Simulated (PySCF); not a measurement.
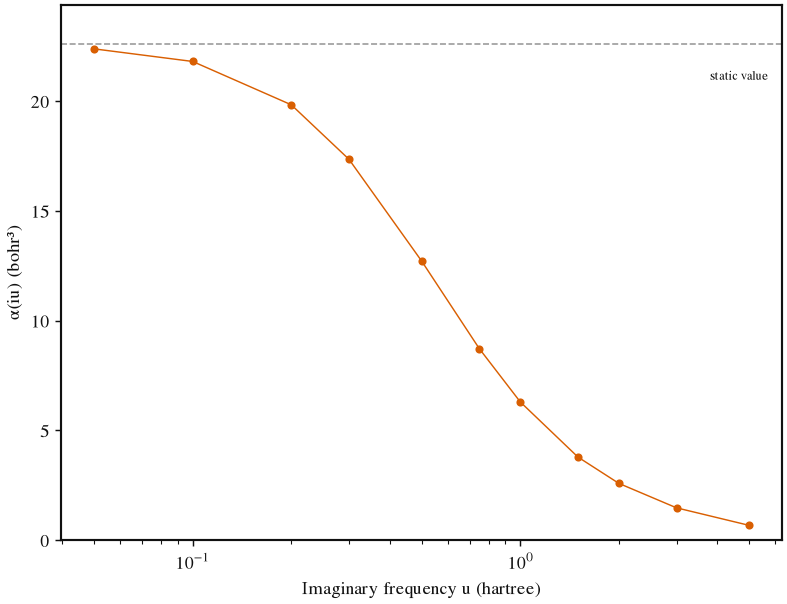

Dipole polarisability at imaginary frequency of an atom or ion with 85 electrons in the configuration [Xe] 4f¹⁴ 5d¹⁰ 6s² 6p⁵. Coupled response at the PBE level; PySCF, aug-cc-pVQZ-PP with a 60-electron core potential, unrestricted single determinants, no spin-orbit coupling.

Which species is it, and what does the curve give?

Rn⁺ (radon, Z = 86). The static dipole polarisability is 22.6 bohr³; α(iu) falls to half of it near u = 0.58 hartree. The Casimir–Polder integral gives C₆ = 228 hartree bohr⁶ for two such species.
